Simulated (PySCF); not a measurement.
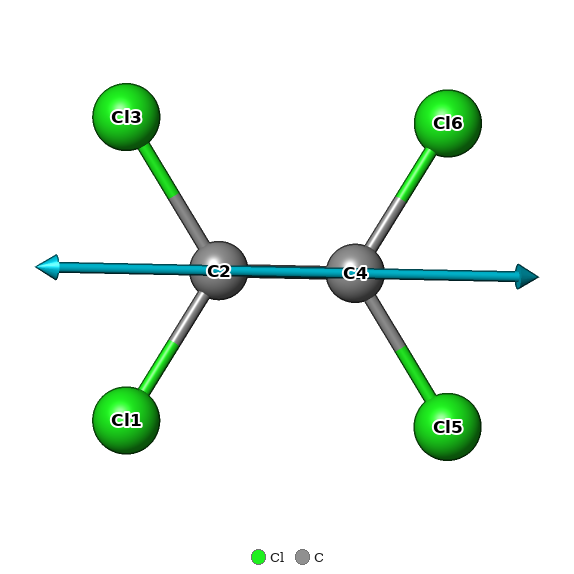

The double arrow shows the direction of the transition dipole to excited singlet state 4 (its length means nothing). The computed structure is the end point of a PBE0-D3(BJ)/def2-TZVP optimisation. No frequency run is at hand to confirm it as a minimum. Method: TDDFT PBE0/aug-cc-pVTZ, vertical, gas phase, core orbitals frozen in the response (PySCF 2.14.0).

> How is the transition polarised?

In the molecular plane, nearly parallel to the C2–C4 bond.

> Give its energy, strength and character.

5.83 eV (213 nm), oscillator strength 0.37, mainly HOMO → LUMO (weight 0.96); transition dipole 4.09 D.

Run time: the TDDFT PBE0/aug-cc-pVTZ run behind this (6 atoms in its input) took 46 s (wall time) on 2 threads of Intel Xeon at 2.7 GHz, with a peak memory of 1.2 GiB. The host was shared, so the time is rough.
